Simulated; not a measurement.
# CH6Ge: molecular dynamics

The plan is to follow the molecule's vibrations and see whether its bonds hold. The start is relaxed first. Runs: 150 steps of 0.5 fs under a Langevin thermostat at 3000 K; 150 steps of 0.5 fs under a Langevin thermostat at 1500 K. SMILES of the start: [CH3][GeH3].

All numbers below are computed with an electronic-structure code (RKS B3LYP-D4/def2-SVP).

## (1) The system as given

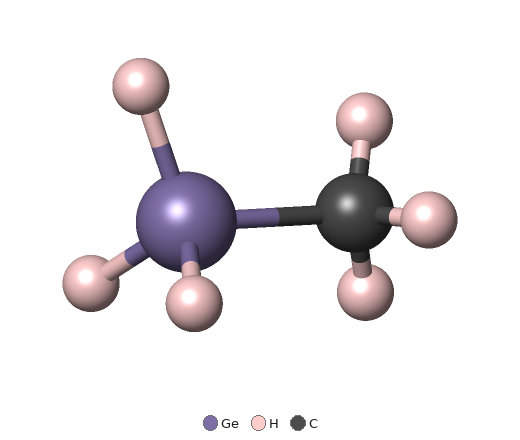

Start, viewed from a chosen angle; germanium purple, hydrogen pink, carbon dark grey.

Structure file:

```xyz
8

Ge    0.0000    0.0000    0.0000
H     0.0000    0.0000    1.5500
C     1.8483    0.0000   -0.6527
H     2.1960   -1.0463   -0.7809
H     1.8968    0.5276   -1.6281
H     2.5002    0.5187    0.0808
H    -0.7300    1.2648   -0.5162
H    -0.7300   -1.2648   -0.5162
```

## (2) Preparing the start

input.yaml reads:

```yaml
crystal:
  periodic: [false, false, false]
  atoms:
    - { symbol: Ge, position_ang: [0.0, 0.0, 0.0] }
    - { symbol: H, position_ang: [0.0, 0.0, 1.55] }
    - { symbol: C, position_ang: [1.8483, 0.0, -0.6527] }
    - { symbol: H, position_ang: [2.196, -1.0463, -0.7809] }
    - { symbol: H, position_ang: [1.8968, 0.5276, -1.6281] }
    - { symbol: H, position_ang: [2.5002, 0.5187, 0.0808] }
    - { symbol: H, position_ang: [-0.73, 1.2648, -0.5162] }
    - { symbol: H, position_ang: [-0.73, -1.2648, -0.5162] }
basis:
  gaussian: { orbitals: def2-SVP }
hamiltonian:
  xc: b3lyp
  dispersion: d4
relax:
  f_tol: 0.02
  max_steps: 40
```

Command:

```sh
> dft run input.yaml --threads 1 --pin off --max-ram 2048MiB --backend cpu --events-out ev --progress --plain --runs-dir out
```

Output, cut to the lines that bear on the results:

```text
Warning: RAYON_NUM_THREADS=1 ignored (pool sized by the plan → 1); use --threads N
[...]
Functional definition: B3LYP
[...]
832 factors; integrals over basis functions are off by at most 4.0e-4 eV
[...]
mean field -57646.43612993 eV, -2118.4674536171 hartree, gradient 2.6e-5 eV, S^2 0.000000; 0 other end points of the search recorded, 0 dependent functions left out
[...]
reference -57646.43635834 eV, -2118.4674620112 hartree; 22, 22 occupied and 54, 54 virtual orbitals, 832 factors
relax step   1: F+E_penalty+E_count = -57646.60162056 eV  Δ(F+E_penalty+E_count) = +0.000e0 eV  max|allowed force component| = 3.611e-1 eV/Å  Δτ_max = 0.0000 Å  (22 SCF iters, accepted)
[...]
relax step   3: F+E_penalty+E_count = -57646.62363626 eV  Δ(F+E_penalty+E_count) = -5.222e-3 eV  max|allowed force component| = 3.323e-2 eV/Å  Δτ_max = 0.0351 Å  (23 SCF iters, accepted)
[...]
relax step   5: F+E_penalty+E_count = -57646.61097362 eV  Δ(F+E_penalty+E_count) = +2.475e-2 eV  max|allowed force component| = 7.266e-1 eV/Å  Δτ_max = 0.1952 Å  (24 SCF iters, rejected (line search))
[...]
relax step   7: F+E_penalty+E_count = -57646.63771331 eV  Δ(F+E_penalty+E_count) = +8.904e-4 eV  max|allowed force component| = 1.497e-1 eV/Å  Δτ_max = 0.0591 Å  (22 SCF iters, rejected (line search))
[...]
relax step   9: F+E_penalty+E_count = -57646.64029339 eV  Δ(F+E_penalty+E_count) = -5.568e-4 eV  max|allowed force component| = 5.507e-2 eV/Å  Δτ_max = 0.0488 Å  (21 SCF iters, accepted)
[...]
relax step  10: F+E_penalty+E_count = -57646.64021512 eV  Δ(F+E_penalty+E_count) = +7.826e-5 eV  max|allowed force component| = 5.538e-2 eV/Å  Δτ_max = 0.0066 Å  (21 SCF iters, rejected (line search))
[...]
relax step  11: F+E_penalty+E_count = -57646.64046712 eV  Δ(F+E_penalty+E_count) = -1.737e-4 eV  max|allowed force component| = 9.633e-3 eV/Å  Δτ_max = 0.0032 Å  (18 SCF iters, accepted)
832 factors; integrals over basis functions are off by at most 3.7e-4 eV
mean field -57646.47548258 eV, -2118.4688998004 hartree, gradient 8.5e-5 eV, S^2 0.000000; 1 other end points of the search recorded, 0 dependent functions left out
[...]
reference -57646.47571459 eV, -2118.4689083265 hartree; 22, 22 occupied and 54, 54 virtual orbitals, 832 factors
Total energy: -57646.64069912 eV, -2118.4749713963 hartree
Atom 0 at     0.000262    -0.000002     0.000322 Å, force     0.003050     0.000010    -0.001004 eV/Å
Atom 1 at    -0.031485    -0.251455     1.524016 Å, force     0.000550    -0.000143    -0.001461 eV/Å
Atom 2 at     1.854981     0.000007    -0.654992 Å, force    -0.009633    -0.000033     0.003410 eV/Å
Atom 3 at     2.330720    -0.971665    -0.455518 Å, force     0.001850    -0.003498     0.001195 eV/Å
Atom 4 at     1.877226     0.185707    -1.739097 Å, force    -0.000045     0.000253    -0.004153 eV/Å
Atom 5 at     2.437885     0.785968    -0.152248 Å, force     0.001982     0.003286     0.001610 eV/Å
Atom 6 at    -0.671616     1.360725    -0.287550 Å, force     0.001181    -0.000927     0.000300 eV/Å
Atom 7 at    -0.816671    -1.109284    -0.698233 Å, force     0.001064     0.001052     0.000102 eV/Å
Dipole moment:     0.140817    -0.000003    -0.049756 e Å
```

It took 29 s on 1 thread of Arm Neoverse V1, shared host; peak memory 0.14 GiB.

Relaxation path:

```csv
step,energy from step 1 (eV),largest force component (eV/Å)
1,0.0000,0.3611
2,-0.0168,0.1096
3,-0.0220,0.0332
4,-0.0341,0.0151
5x,-0.0094,0.7266
6,-0.0370,0.0538
7x,-0.0361,0.1497
8,-0.0381,0.0093
9,-0.0387,0.0551
10x,-0.0386,0.0554
11,-0.0388,0.0096
```

Step 1 is the start. 3 steps were tried and not accepted (marked x).

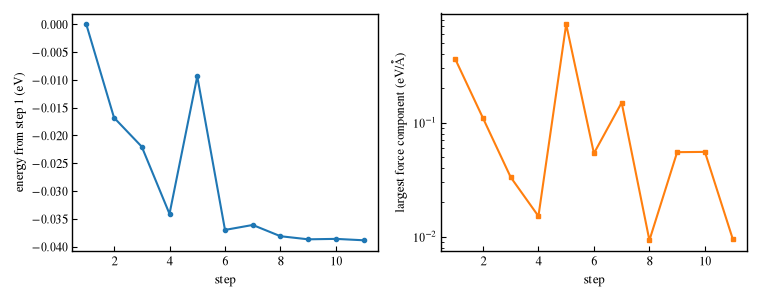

How energy and force went from step to step.

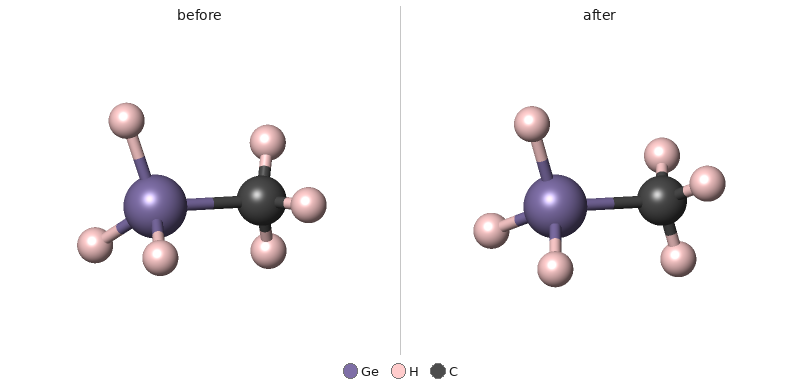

Before and after, at one scale.

After: Bond lengths: Ge1–H2 1.545 Å, Ge1–C3 1.967 Å, C3–H4 1.100 Å, C3–H5 1.100 Å, C3–H6 1.100 Å, Ge1–H7 1.545 Å, Ge1–H8 1.545 Å. Angles: H2–Ge1–C3 110.4°, H2–Ge1–H7 108.6°, H2–Ge1–H8 108.6°, C3–Ge1–H7 110.4°, C3–Ge1–H8 110.4°, H7–Ge1–H8 108.6°, Ge1–C3–H4 110.3°, Ge1–C3–H5 110.3°, Ge1–C3–H6 110.3°, H4–C3–H5 108.6°, H4–C3–H6 108.6°, H5–C3–H6 108.6°.

## (3) Run 1

150 steps of 0.5 fs under a Langevin thermostat at 3000 K, from the relaxed start.

input.yaml reads:

```yaml
crystal:
  periodic: [false, false, false]
  atoms:
    - { symbol: Ge, position_ang: [0.000262, -2.0e-06, 0.000322] }
    - { symbol: H, position_ang: [-0.031485, -0.251455, 1.524016] }
    - { symbol: C, position_ang: [1.854981, 7.0e-06, -0.654992] }
    - { symbol: H, position_ang: [2.33072, -0.971665, -0.455518] }
    - { symbol: H, position_ang: [1.877226, 0.185707, -1.739097] }
    - { symbol: H, position_ang: [2.437885, 0.785968, -0.152248] }
    - { symbol: H, position_ang: [-0.671616, 1.360725, -0.28755] }
    - { symbol: H, position_ang: [-0.816671, -1.109284, -0.698233] }
basis:
  gaussian: { orbitals: def2-SVP }
hamiltonian:
  xc: b3lyp
  dispersion: d4
md:
  timestep: 0.5
  n_steps: 150
  ensemble: nvt_langevin
  temperature: 3000.0
  initial_velocities: maxwell_boltzmann
  seed: 501007
  friction: 0.02
```

Command:

```sh
> dft run input.yaml --threads 1 --pin off --max-ram 2048MiB --backend cpu --events-out ev --progress --plain --runs-dir out
```

Output, cut to the lines that bear on the results:

```text
Warning: RAYON_NUM_THREADS=1 ignored (pool sized by the plan → 1); use --threads N
[...]
Functional definition: B3LYP
[...]
832 factors; integrals over basis functions are off by at most 3.9e-4 eV
[...]
mean field -57646.47549649 eV, -2118.4689003114 hartree, gradient 3.3e-5 eV, S^2 0.000000; 0 other end points of the search recorded, 0 dependent functions left out
[...]
reference -57646.47572614 eV, -2118.4689087509 hartree; 22, 22 occupied and 54, 54 virtual orbitals, 832 factors
md step     0: t =     0.00 fs  T =  2625.0 K  F+E_penalty+E_count = -57646.64048102 eV  E_kin = 2.714460 eV  (22 SCF iters)
[...]
md step    19: t =     9.50 fs  T =  2029.0 K  F+E_penalty+E_count = -57645.27033766 eV  E_kin = 2.098107 eV  (24 SCF iters, 3 dispersion substeps)
[...]
md step    38: t =    19.00 fs  T =  2910.5 K  F+E_penalty+E_count = -57644.55014091 eV  E_kin = 3.009713 eV  (24 SCF iters, 3 dispersion substeps)
[...]
md step    57: t =    28.50 fs  T =  3383.1 K  F+E_penalty+E_count = -57644.69911650 eV  E_kin = 3.498359 eV  (23 SCF iters, 3 dispersion substeps)
[...]
md step    74: t =    37.00 fs  T =  2334.8 K  F+E_penalty+E_count = -57644.60852811 eV  E_kin = 2.414388 eV  (24 SCF iters, 3 dispersion substeps)
md step    75: t =    37.50 fs  T =  2373.9 K  F+E_penalty+E_count = -57644.39501726 eV  E_kin = 2.454821 eV  (24 SCF iters, 3 dispersion substeps)
```

## (4) More of the same log: dynamics from the start

The log, continued, cut to the lines that bear on the results:

```text
md step    76: t =    38.00 fs  T =  2037.5 K  F+E_penalty+E_count = -57644.20627335 eV  E_kin = 2.106906 eV  (24 SCF iters, 3 dispersion substeps)
[...]
md step    94: t =    47.00 fs  T =  2375.4 K  F+E_penalty+E_count = -57644.22693673 eV  E_kin = 2.456369 eV  (24 SCF iters, 3 dispersion substeps)
[...]
md step   112: t =    56.00 fs  T =  2496.9 K  F+E_penalty+E_count = -57644.59068431 eV  E_kin = 2.581979 eV  (24 SCF iters, 3 dispersion substeps)
[...]
md step   130: t =    65.00 fs  T =  2166.3 K  F+E_penalty+E_count = -57644.25879877 eV  E_kin = 2.240087 eV  (24 SCF iters, 3 dispersion substeps)
[...]
md step   148: t =    74.00 fs  T =  2181.3 K  F+E_penalty+E_count = -57644.06619254 eV  E_kin = 2.255643 eV  (24 SCF iters, 3 dispersion substeps)
[...]
md step   150: t =    75.00 fs  T =  1714.1 K  F+E_penalty+E_count = -57643.99307096 eV  E_kin = 1.772524 eV  (24 SCF iters, 3 dispersion substeps)
Total energy: -57643.99330616 eV, -2118.3776814995 hartree
Atom 0 at    -0.144142     0.463417     0.266307 Å, force    -2.266270     1.287580    -0.302036 eV/Å
Atom 1 at    -0.438008     1.898183     1.422527 Å, force     0.960870    -2.359602    -0.660561 eV/Å
Atom 2 at     1.066213    -1.159467    -0.097141 Å, force    -0.238063     0.075535     4.147112 eV/Å
Atom 3 at     0.391039    -2.017820    -0.507646 Å, force     1.595849     1.344107     0.970696 eV/Å
Atom 4 at     1.983825    -0.924409    -0.502277 Å, force     1.820891     0.742823    -3.163295 eV/Å
Atom 5 at     1.814484    -1.286018     0.910433 Å, force    -2.994692    -0.780709    -1.348432 eV/Å
Atom 6 at    -0.436192     1.598334    -0.867208 Å, force     0.598757    -1.190982     0.069576 eV/Å
Atom 7 at    -1.487509    -0.449274     0.265584 Å, force     0.522658     0.881248     0.286940 eV/Å
Dipole moment:     0.321049    -0.224319    -0.021076 e Å
```

Wall time 6.1 min (1 thread of Arm Neoverse V1, shared host); peak memory 0.14 GiB.

## (5) Frames and traces

One step in 11; energies are changes from step 0:

```csv
time (fs),T (K),potential energy change (meV/atom)
0.0,2625,0.0
5.5,2022,124.4
11.0,2353,171.2
16.5,2910,190.9
22.0,3761,197.1
27.5,3107,283.4
33.0,3117,206.6
38.5,2057,316.5
44.0,2178,377.6
49.5,2641,267.5
55.0,2427,301.2
60.5,3474,206.8
66.0,2403,292.6
71.5,2143,276.1
75.0,1714,330.9
```

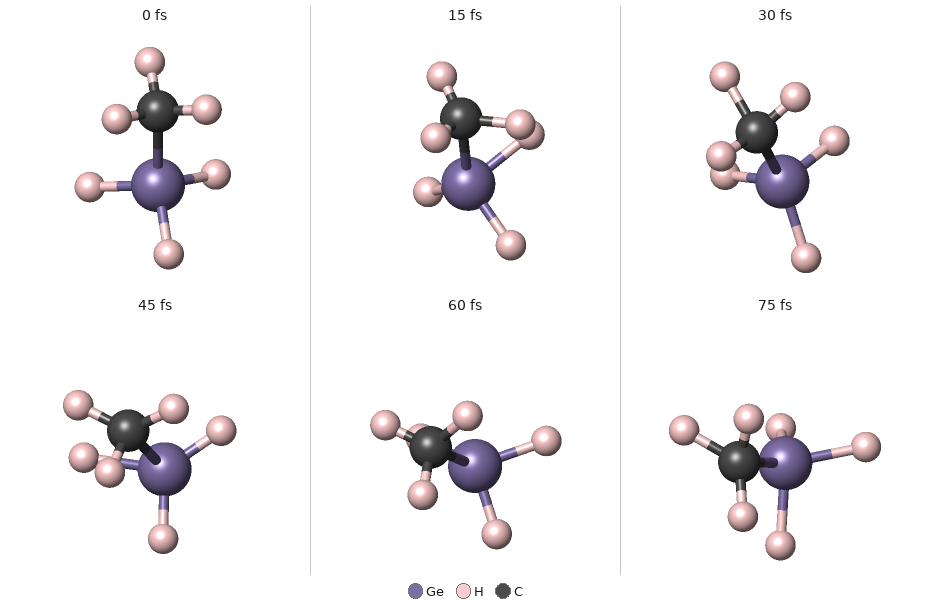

The system at six times, viewed from a free direction. Sticks join atoms within a bonding distance in each frame.

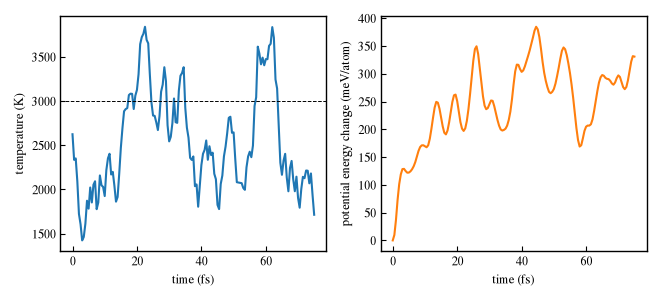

Time series of the run, each on its own scale. The dashed line is the set temperature.

## (6) Snapshots as a file

Positions (Å) and forces (eV/Å):

```xyz
8
time_fs=9.5 T=2029 dE=1.3701
Ge   -0.009    0.023    0.011   -2.798    1.763    0.826
H    -0.645    0.107    1.560    1.059   -0.161   -1.469
C     1.727   -0.127   -0.650    3.274   -0.022    3.650
H     2.111   -1.131   -0.610    0.946   -0.469   -0.256
H     1.587    0.276   -1.570   -0.480    0.562   -3.657
H     2.431    0.711   -0.223   -1.002   -1.841   -0.056
H     0.089    1.415   -0.724   -1.232    0.444    0.734
H    -1.068   -0.708   -0.863    0.234   -0.275    0.229
8
time_fs=19.0 T=2911 dE=2.0903
Ge   -0.112    0.071    0.025    0.204    1.681   -3.882
H    -0.578    0.602    1.328   -0.049   -0.476    1.337
C     1.756   -0.354   -0.688    1.254    0.356    6.478
H     2.184   -1.302   -0.832    0.141   -2.377    0.480
H     1.763   -0.016   -1.650    0.163    2.372   -2.745
H     2.556    0.139    0.244   -2.236   -0.814   -3.269
H     0.198    1.552   -0.619   -0.631   -0.595    0.452
H    -1.378   -0.311   -0.988    1.155   -0.146    1.149
8
time_fs=28.0 T=3187 dE=2.0762
Ge   -0.184    0.154    0.016    2.603    0.937    1.751
H    -0.382    0.544    1.607    0.401   -1.202   -0.847
C     1.741   -0.706   -0.657   -0.015    4.255    0.948
H     2.039   -1.720   -0.522   -0.482   -1.518   -1.176
H     2.196    0.066   -1.379   -1.363   -1.964   -0.971
H     2.576   -0.313   -0.045   -0.633    0.300    1.869
H    -0.232    1.673   -0.213    0.510    0.272   -0.871
H    -1.525   -0.215   -0.453   -1.022   -1.080   -0.704
8
time_fs=37.5 T=2374 dE=2.2455
Ge   -0.225    0.229    0.066    0.719   -2.715    0.342
H     0.091   -0.260    1.635   -0.383    1.405   -1.037
C     1.714   -0.855   -0.535   -4.213    0.938   -5.803
H     1.516   -1.887   -0.771   -0.253   -0.943    0.790
H     2.020   -0.514   -1.624    0.058    0.226    2.438
H     2.201   -0.624    0.316    2.541    0.767    2.754
H    -0.067    1.712   -0.640   -0.488   -1.115    1.034
H    -1.807   -0.670    0.021    2.019    1.437   -0.518
8
time_fs=47.0 T=2375 dE=2.4135
Ge   -0.254    0.341    0.120    2.325   -2.802    0.198
H     0.375   -0.267    1.315   -0.149    1.146    1.758
C     1.551   -0.902   -0.413   -0.872    1.392   -2.622
H     1.252   -1.934   -0.556   -0.258   -0.488   -0.540
H     2.032   -0.432   -1.406   -0.619   -1.187    2.368
H     2.126   -0.927    0.499    0.896    0.579    0.206
H     0.108    1.321   -0.859    0.177    1.995   -0.722
H    -1.387   -0.543   -0.122   -1.501   -0.634   -0.646
8
time_fs=56.0 T=2497 dE=2.0498
Ge   -0.254    0.393    0.157    1.738   -1.400   -1.396
H     0.119    0.525    1.873   -1.005    0.320   -2.197
C     1.364   -1.039   -0.344    2.248    2.839    1.372
H     0.883   -2.000   -0.569    0.643   -0.148    0.175
H     2.177   -0.668   -1.069   -1.991   -0.417   -0.491
H     2.241   -0.946    0.481   -2.591   -1.105   -0.532
H    -0.079    1.584   -1.070   -0.157   -0.797    1.901
H    -1.629   -0.363   -0.443    1.115    0.708    1.167
8
time_fs=65.5 T=2326 dE=2.3716
Ge   -0.187    0.461    0.210   -1.545   -1.831   -1.938
H    -0.487    1.384    1.367    0.680   -0.437    1.385
C     1.237   -1.133   -0.225   -0.810   -0.388    4.243
H     0.873   -2.134   -0.502   -1.591    0.202    0.296
H     1.798   -0.998   -1.139    1.579    1.114    0.271
H     1.637   -1.437    0.979    0.023    1.292   -3.827
H    -0.616    1.630   -0.688    1.063    0.265   -1.127
H    -1.613   -0.183   -0.160    0.602   -0.217    0.697
8
time_fs=75.0 T=1714 dE=2.6474
Ge   -0.144    0.463    0.266   -2.266    1.288   -0.302
H    -0.438    1.898    1.423    0.961   -2.360   -0.661
C     1.066   -1.159   -0.097   -0.238    0.075    4.147
H     0.391   -2.018   -0.508    1.596    1.344    0.971
H     1.984   -0.924   -0.502    1.821    0.743   -3.163
H     1.815   -1.286    0.910   -2.995   -0.781   -1.348
H    -0.436    1.598   -0.867    0.599   -1.191    0.070
H    -1.488   -0.449    0.266    0.523    0.881    0.287
```

On run 1: Against a set 3000 K the second half averages 2467 K with a spread of 544 K; 288 meV/atom has gone into potential energy, and a thermostat that acts over some 50 fs has not made it up in 75 fs. No bond forms or breaks.

## (7) Run 2

150 steps of 0.5 fs under a Langevin thermostat at 1500 K, starting from the last frame of an earlier run, with new velocities.

input.yaml reads:

```yaml
crystal:
  periodic: [false, false, false]
  atoms:
    - { symbol: Ge, position_ang: [-0.144142, 0.463417, 0.266307] }
    - { symbol: H, position_ang: [-0.438008, 1.898183, 1.422527] }
    - { symbol: C, position_ang: [1.066213, -1.159467, -0.097141] }
    - { symbol: H, position_ang: [0.391039, -2.01782, -0.507646] }
    - { symbol: H, position_ang: [1.983825, -0.924409, -0.502277] }
    - { symbol: H, position_ang: [1.814484, -1.286018, 0.910433] }
    - { symbol: H, position_ang: [-0.436192, 1.598334, -0.867208] }
    - { symbol: H, position_ang: [-1.487509, -0.449274, 0.265584] }
basis:
  gaussian: { orbitals: def2-SVP }
hamiltonian:
  xc: b3lyp
  dispersion: d4
md:
  timestep: 0.5
  n_steps: 150
  ensemble: nvt_langevin
  temperature: 1500.0
  initial_velocities: maxwell_boltzmann
  seed: 417809
  friction: 0.001
```

Command:

```sh
> dft run input.yaml --threads 1 --pin off --max-ram 2048MiB --backend cpu --events-out ev --progress --plain --runs-dir out
```

Output, cut to the lines that bear on the results:

```text
Warning: RAYON_NUM_THREADS=1 ignored (pool sized by the plan → 1); use --threads N
[...]
Functional definition: B3LYP
[...]
836 factors; integrals over basis functions are off by at most 3.9e-4 eV
[...]
mean field -57643.81798090 eV, -2118.3712384148 hartree, gradient 2.0e-5 eV, S^2 0.000000; 0 other end points of the search recorded, 0 dependent functions left out
[...]
reference -57643.81821495 eV, -2118.3712470161 hartree; 22, 22 occupied and 54, 54 virtual orbitals, 836 factors
md step     0: t =     0.00 fs  T =  1312.5 K  F+E_penalty+E_count = -57643.99306362 eV  E_kin = 1.357230 eV  (23 SCF iters)
[...]
md step    19: t =     9.50 fs  T =  2479.2 K  F+E_penalty+E_count = -57645.25666713 eV  E_kin = 2.563735 eV  (23 SCF iters, 3 dispersion substeps)
[...]
md step    38: t =    19.00 fs  T =  1593.6 K  F+E_penalty+E_count = -57644.42476802 eV  E_kin = 1.647925 eV  (23 SCF iters, 3 dispersion substeps)
[...]
md step    57: t =    28.50 fs  T =  2188.5 K  F+E_penalty+E_count = -57644.90086014 eV  E_kin = 2.263057 eV  (24 SCF iters, 3 dispersion substeps)
[...]
md step    74: t =    37.00 fs  T =  1990.0 K  F+E_penalty+E_count = -57644.68927904 eV  E_kin = 2.057817 eV  (24 SCF iters, 3 dispersion substeps)
md step    75: t =    37.50 fs  T =  1973.1 K  F+E_penalty+E_count = -57644.69669461 eV  E_kin = 2.040307 eV  (24 SCF iters, 3 dispersion substeps)
```

## (8) The output, continued: dynamics from the last frame of an earlier run

Output, continued, cut to the lines that bear on the results:

```text
md step    76: t =    38.00 fs  T =  1993.1 K  F+E_penalty+E_count = -57644.71423637 eV  E_kin = 2.061007 eV  (24 SCF iters, 3 dispersion substeps)
[...]
md step    94: t =    47.00 fs  T =  2451.7 K  F+E_penalty+E_count = -57645.23113856 eV  E_kin = 2.535280 eV  (24 SCF iters, 3 dispersion substeps)
[...]
md step   112: t =    56.00 fs  T =  1958.2 K  F+E_penalty+E_count = -57644.83591583 eV  E_kin = 2.024961 eV  (24 SCF iters, 3 dispersion substeps)
[...]
md step   130: t =    65.00 fs  T =  2040.5 K  F+E_penalty+E_count = -57644.83688186 eV  E_kin = 2.109997 eV  (24 SCF iters, 3 dispersion substeps)
[...]
md step   148: t =    74.00 fs  T =  2126.4 K  F+E_penalty+E_count = -57644.88975347 eV  E_kin = 2.198891 eV  (23 SCF iters, 3 dispersion substeps)
[...]
md step   150: t =    75.00 fs  T =  2114.9 K  F+E_penalty+E_count = -57644.90670909 eV  E_kin = 2.186979 eV  (24 SCF iters, 3 dispersion substeps)
Total energy: -57644.90694161 eV, -2118.4112569830 hartree
Atom 0 at    -0.078833     0.564821     0.252758 Å, force     0.204575     0.203707     2.180312 eV/Å
Atom 1 at     0.878924     1.498752    -0.361263 Å, force     1.734946     0.048144    -1.305454 eV/Å
Atom 2 at     0.291791    -1.412699     0.196119 Å, force     2.800393     1.657617     1.405936 eV/Å
Atom 3 at    -0.555389    -2.098083     0.324140 Å, force     0.138456    -0.039728    -1.116946 eV/Å
Atom 4 at     1.016497    -1.193256    -0.639464 Å, force    -1.262034    -1.840146    -0.465878 eV/Å
Atom 5 at     1.097474    -1.707226     0.996337 Å, force    -1.625544     0.838191    -0.729529 eV/Å
Atom 6 at    -1.168239     1.486592    -0.109529 Å, force    -2.058575    -0.219685    -0.875701 eV/Å
Atom 7 at     0.085902     1.361977     1.565718 Å, force     0.067784    -0.648099     0.907260 eV/Å
Dipole moment:     0.020359    -0.380066    -0.087968 e Å
```

It took 5.9 min on 1 thread of Arm Neoverse V1, shared host; peak memory 0.14 GiB.

(Continued in part 2 of 2.)
